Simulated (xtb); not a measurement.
**Geometry relaxation, with input and output: CH₄FOSi (charge −1) (part 1 of 2)**

System: CH₄FOSi, charge −1, SMILES CO[SiH-]F.
Method: GFN2-xTB (xtb 6.7.1).

The geometry comes from this level: GFN2-xTB.

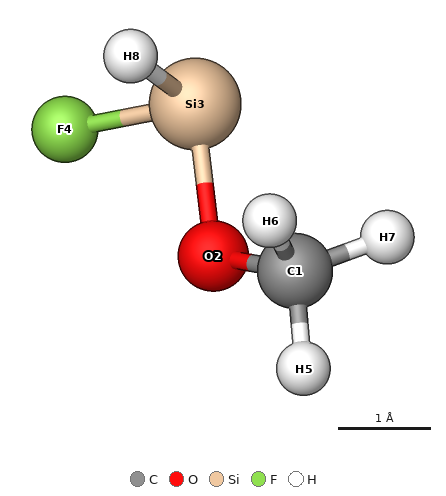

**Figure 1.** The structure as given in the input (ball-and-stick view, seen at a tilt; atoms are numbered from 1 in the order of the input). Bond lengths as drawn: C–H 1.10 to 1.11 Å, C–O 1.34 Å, F–Si 1.69 Å, H–Si 1.53 Å and O–Si 1.74 Å.

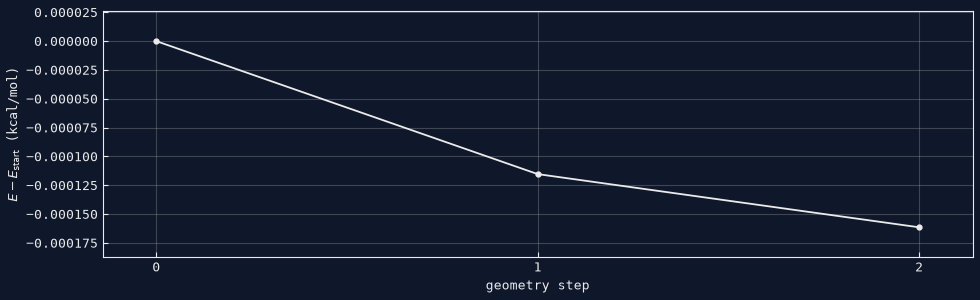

**Figure 2.** Progress of the relaxation, step by step (steps are counted from 0). The atoms keep their places after the best rigid fit (all moves are under 0.005 Å). The energy falls by next to nothing (0.0 kcal/mol) in 2 geometry steps.

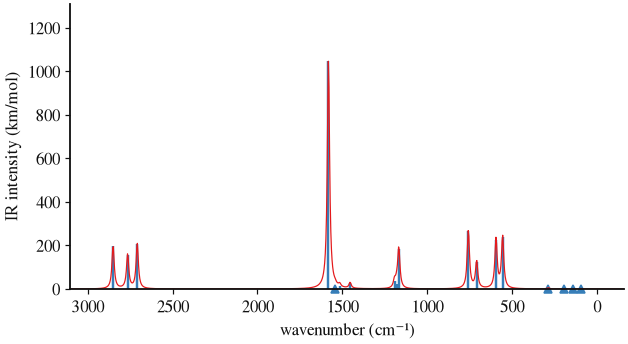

**Figure 3.** Harmonic infrared spectrum, unscaled: sticks (degenerate modes added up, dark ones marked on the axis) with a Lorentzian envelope of 16 cm⁻¹ full width, scaled to the tallest stick. 18 modes from 92 to 2851 cm⁻¹, none imaginary. The strongest line is at 1581 cm⁻¹ (1047 km/mol).

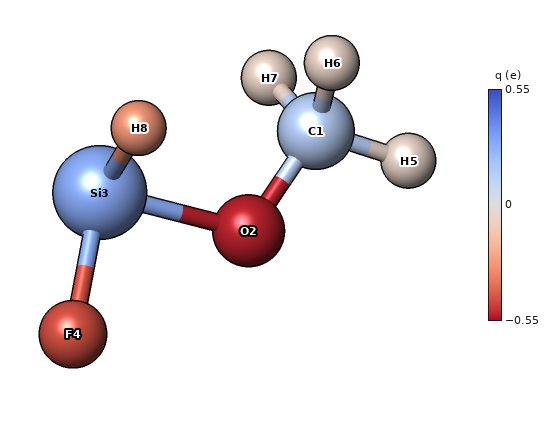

**Figure 4.** Mulliken charges, as the colour of each atom (ball-and-stick view, seen at a tilt; atoms are numbered from 1 in the order of the input). By element: C +0.14, O −0.52, Si +0.27, F −0.44 and H −0.28 to −0.05 e.

The input and output of the run follow.

Input file (input.xyz):
```
8

C     -0.58535000     0.95097000     0.06616000
O     -0.08016000     0.01268000    -0.75106000
Si     0.25285000    -1.50171000     0.04678000
F      1.19894000    -2.12560000    -1.21250000
H     -0.78539000     1.88012000    -0.49186000
H      0.09657000     1.20442000     0.90232000
H     -1.53586000     0.62625000     0.53760000
H      1.43839000    -1.04712000     0.90257000
```

File xcontrol:
```
$chrg -1
$spin 0
$end
```

Command:
```bash
xtb input.xyz -I xcontrol --ohess vtight | tee input.out
```

Output:
```
* xtb version 6.7.1
   ID    Z sym.   atoms
    1    6 C      1
    2    8 O      2
    3   14 Si     3
    4    9 F      4
    5    1 H      5-8

           -------------------------------------------------
          |                Calculation Setup                |
           -------------------------------------------------

          program call               : xtb input.xyz -I xcontrol --ohess vtight
          coordinate file            : input.xyz
          omp threads                :                     1

           -------------------------------------------------
          |                 G F N 2 - x T B                 |
           -------------------------------------------------

      * Hamiltonian:
        H0-scaling (s, p, d)           1.850000    2.230000    2.230000
        zeta-weighting                 0.500000
      * Dispersion:
        s8                             2.700000
        a1                             0.520000
        a2                             5.000000
        s9                             5.000000
      * Repulsion:
        kExp                           1.500000    1.000000
        rExp                           1.000000
      * Coulomb:
        alpha                          2.000000
        third order                    shell-resolved
        anisotropic                    true
        a3                             3.000000
        a5                             4.000000
        cn-shift                       1.200000
        cn-exp                         4.000000
        max-rad                        5.000000

          ...................................................
          :                      SETUP                      :
          :.................................................:
          :  # basis functions                  26          :
          :  # atomic orbitals                  25          :
          :  # shells                           13          :
          :  # electrons                        26          :
          :  max. iterations                   250          :
          :  Hamiltonian                  GFN2-xTB          :
          :  restarted?                      false          :
          :  GBSA solvation                  false          :
          :  PC potential                    false          :
          :  electronic temp.          300.0000000     K    :
          :  accuracy                    1.0000000          :
          :  -> integral cutoff          0.2500000E+02      :
          :  -> integral neglect         0.1000000E-07      :
          :  -> SCF convergence          0.1000000E-05 Eh   :
          :  -> wf. convergence          0.1000000E-03 e    :
          :  Broyden damping             0.4000000          :
          :  net charge                         -1          :
          :  unpaired electrons                  0          :
          ...................................................

 iter      E             dE          RMSdq      gap      omega  full diag
   1    -14.9413884 -0.149414E+02  0.113E+01    3.79       0.0  T
   2    -15.0047033 -0.633149E-01  0.818E+00    3.92       1.0  T
   3    -15.0070847 -0.238143E-02  0.267E+00    3.97       1.0  T
   4    -15.0078388 -0.754030E-03  0.926E-01    4.02       1.0  T
   5    -15.0079087 -0.699543E-04  0.277E-01    4.00       1.0  T
   6    -15.0079224 -0.136718E-04  0.135E-01    4.00       1.0  T
   7    -15.0079248 -0.244302E-05  0.395E-02    3.99       1.0  T
   8    -15.0079249 -0.672712E-07  0.186E-02    3.99       1.9  T
   9    -15.0079251 -0.236876E-06  0.918E-03    3.99       3.8  T
  10    -15.0079252 -0.596352E-07  0.140E-03    3.99      25.3  T
  11    -15.0079252 -0.328336E-09  0.442E-04    3.99      80.0  T
  12    -15.0079252 -0.117875E-09  0.134E-04    3.99     264.7  T

   *** convergence criteria satisfied after 12 iterations ***

         #    Occupation            Energy/Eh            Energy/eV
      -------------------------------------------------------------
         1        2.0000           -0.5555105             -15.1162
       ...           ...                  ...                  ...
         7        2.0000           -0.3043906              -8.2829
         8        2.0000           -0.2411916              -6.5632
         9        2.0000           -0.2378166              -6.4713
        10        2.0000           -0.2319069              -6.3105
        11        2.0000           -0.2132858              -5.8038
        12        2.0000           -0.1998281              -5.4376
        13        2.0000           -0.0787148              -2.1419 (HOMO)
        14                          0.0680204               1.8509 (LUMO)
        15                          0.0885922               2.4107
        16                          0.2211659               6.0182
        17                          0.2348562               6.3908
        18                          0.2652218               7.2171
       ...                                ...                  ...
        25                          0.9331714              25.3929
      -------------------------------------------------------------
                  HL-Gap            0.1467353 Eh            3.9929 eV
             Fermi-level           -0.0053472 Eh           -0.1455 eV

 SCC (total)                   0 d,  0 h,  0 min,  0.003 sec
 SCC setup                      ...        0 min,  0.000 sec (  1.823%)
 Dispersion                     ...        0 min,  0.000 sec (  0.839%)
 classical contributions        ...        0 min,  0.000 sec (  0.290%)
 integral evaluation            ...        0 min,  0.000 sec ( 16.503%)
 iterations                     ...        0 min,  0.001 sec ( 51.563%)
 molecular gradient             ...        0 min,  0.001 sec ( 27.435%)
 printout                       ...        0 min,  0.000 sec (  1.326%)

         :::::::::::::::::::::::::::::::::::::::::::::::::::::
         ::                     SUMMARY                     ::
         :::::::::::::::::::::::::::::::::::::::::::::::::::::
         :: total energy             -14.935303002754 Eh    ::
         :: gradient norm              0.000273995565 Eh/a0 ::
         :: HOMO-LUMO gap              3.992870688218 eV    ::
         ::.................................................::
         :: SCC energy               -15.007924612441 Eh    ::
         :: -> isotropic ES            0.179324772754 Eh    ::
         :: -> anisotropic ES         -0.019613709003 Eh    ::
         :: -> anisotropic XC         -0.017414472506 Eh    ::
         :: -> dispersion             -0.005235306884 Eh    ::
         :: repulsion energy           0.072621609687 Eh    ::
         :: add. restraining           0.000000000000 Eh    ::
         :: total charge              -1.000000000000 e     ::
         :::::::::::::::::::::::::::::::::::::::::::::::::::::

      -----------------------------------------------------------
     |                   =====================                   |
     |                        A N C O P T                        |
     |                   =====================                   |
     |               Approximate Normal Coordinate               |
     |                Rational Function Optimizer                |
      -----------------------------------------------------------
      -----------------------------------------------------------
     |                   =====================                   |
     |                        A N C O P T                        |
     |                   =====================                   |
     |               Approximate Normal Coordinate               |
     |                Rational Function Optimizer                |
      -----------------------------------------------------------

          ...................................................
          :                      SETUP                      :
          :.................................................:
          :   optimization level         verytight          :
          :   max. optcycles                   200          :
          :   ANC micro-cycles                  20          :
          :   degrees of freedom                18          :
          :.................................................:
          :   RF solver                   davidson          :
          :   write xtbopt.log                true          :
          :   linear?                        false          :
          :   energy convergence         0.1000000E-06 Eh   :
          :   grad. convergence          0.2000000E-03 Eh/α :
          :   maxmium RF displ.          1.0000000          :
          :   Hlow (freq-cutoff)         0.1000000E-01      :
          :   Hmax (freq-cutoff)         5.0000000          :
          :   S6 in model hess.         20.0000000          :
          ...................................................

generating ANC from exact Hessian ...
Using Lindh-Hessian (1995)
 Shifting diagonal of input Hessian by    5.8301537905274207E-003
 Lowest  eigenvalues of input Hessian
    0.000000    0.000000    0.000000    0.000000    0.000000    0.000000
    0.010000    0.014766    0.024313    0.036554    0.043468    0.057232
    0.103647    0.106219    0.154245    0.172477    0.201221    0.382248
 Highest eigenvalues
    0.475702    0.989861    1.056039    1.148000    1.204247    1.676717

........................................................................
.............................. CYCLE    1 ..............................
........................................................................

 iter      E             dE          RMSdq      gap      omega  full diag
   1    -15.0079252 -0.150079E+02  0.530E-05    3.99       0.0  T
   2    -15.0079252 -0.287770E-11  0.308E-05    3.99    1148.2  T
   3    -15.0079252 -0.101252E-12  0.155E-05    3.99    2287.9  T
     SCC iter.                  ...        0 min,  0.000 sec
     gradient                   ...        0 min,  0.001 sec
 * total energy  :   -14.9353030 Eh     change       -0.6860290E-11 Eh
   gradient norm :     0.0002744 Eh/α   predicted     0.0000000E+00 (-100.00%)
   displ. norm   :     0.0041141 α      lambda       -0.2752883E-06
   maximum displ.:     0.0027700 α      in ANC's #2, #1, #4, ...

........................................................................
.............................. CYCLE    2 ..............................
........................................................................

 iter      E             dE          RMSdq      gap      omega  full diag
   1    -15.0078457 -0.150078E+02  0.921E-03    3.99       0.0  T
   2    -15.0078457 -0.285392E-08  0.630E-03    3.99       5.6  T
   3    -15.0078457 -0.142629E-08  0.821E-04    3.99      43.1  T
   4    -15.0078457 -0.144309E-09  0.321E-04    3.99     110.1  T
     SCC iter.                  ...        0 min,  0.000 sec
     gradient                   ...        0 min,  0.001 sec
 * total energy  :   -14.9353032 Eh     change       -0.2012503E-06 Eh
   gradient norm :     0.0001277 Eh/α   predicted    -0.1387243E-06 ( -31.07%)
   displ. norm   :     0.0036631 α      lambda       -0.1262718E-06
   maximum displ.:     0.0031106 α      in ANC's #1, #3, #5, ...

........................................................................
.............................. CYCLE    3 ..............................
........................................................................

 iter      E             dE          RMSdq      gap      omega  full diag
   1    -15.0078129 -0.150078E+02  0.772E-03    3.99       0.0  T
   2    -15.0078129 -0.193461E-08  0.521E-03    3.99       6.8  T
   3    -15.0078129 -0.841302E-09  0.101E-03    3.99      35.1  T
   4    -15.0078129 -0.946194E-10  0.370E-04    3.99      95.6  T
   5    -15.0078129 -0.109601E-10  0.134E-04    3.99     263.7  T
     SCC iter.                  ...        0 min,  0.000 sec
     gradient                   ...        0 min,  0.001 sec
 * total energy  :   -14.9353033 Eh     change       -0.7808678E-07 Eh
   gradient norm :     0.0001095 Eh/α   predicted    -0.6220737E-07 ( -20.34%)
   displ. norm   :     0.0024344 α      lambda       -0.5193193E-07
   maximum displ.:     0.0016562 α      in ANC's #1, #2, #3, ...

   *** GEOMETRY OPTIMIZATION CONVERGED AFTER 3 ITERATIONS ***

------------------------------------------------------------------------
 total energy gain   :        -0.0000003 Eh       -0.0002 kcal/mol
 total RMSD          :         0.0024257 a0        0.0013 Å
 total power (kW/mol):        -0.0002445 (step)   -0.1426 (real)
------------------------------------------------------------------------

 ANCopt (total)                0 d,  0 h,  0 min,  0.005 sec
 optimizer setup                ...        0 min,  0.000 sec (  0.748%)
 model hessian                  ...        0 min,  0.000 sec (  3.538%)
 ANC generation                 ...        0 min,  0.000 sec (  0.973%)
 coordinate transformation      ...        0 min,  0.000 sec (  0.213%)
 single point calculation       ...        0 min,  0.005 sec ( 89.686%)
 optimization log               ...        0 min,  0.000 sec (  1.375%)
 hessian update                 ...        0 min,  0.000 sec (  0.102%)
 rational function              ...        0 min,  0.000 sec (  1.912%)

================
 final structure:
================
8
 xtb: 6.7.1
C           -0.58564699724185        0.95112443029747        0.06606957851490
O           -0.07864952817808        0.01340934672459       -0.75068847985235
Si           0.25304000329169       -1.50160181412064        0.04717435136533
F            1.19784542697789       -2.12607968828194       -1.21272778223950
H           -0.78537933500666        1.88034882519705       -0.49214863929839
H            0.09541590425652        1.20493081245919        0.90306824389631
H           -1.53684820834332        0.62605426879694        0.53659891700098
H            1.44021273424382       -1.04817618107267        0.90266381061273

 Bond Distances (Angstroems)
 ---------------------------
C1-O2=1.3429         C1-H5=1.1023         C1-H6=1.1085         C1-H7=1.1099         O2-C1=1.3429         O2-Si3=1.7441
Si3-O2=1.7441        Si3-F4=1.6941        Si3-H8=1.5319        F4-Si3=1.6941        H5-C1=1.1023         H6-C1=1.1085
H7-C1=1.1099         H8-Si3=1.5319
 C  H  Rav=1.1069 sigma=0.0033  Rmin=1.1023  Rmax=1.1099     3
 O  C  Rav=1.3429 sigma=0.0000  Rmin=1.3429  Rmax=1.3429     1
 Si H  Rav=1.5319 sigma=0.0000  Rmin=1.5319  Rmax=1.5319     1
 Si O  Rav=1.7441 sigma=0.0000  Rmin=1.7441  Rmax=1.7441     1
 Si F  Rav=1.6941 sigma=0.0000  Rmin=1.6941  Rmax=1.6941     1

 selected bond angles (degree)
```

Timing: the xtb run behind this (8 atoms in its input) took 0.11 s on one thread of Intel Xeon 6975P-C (Granite Rapids). The host was shared, so the time is rough.
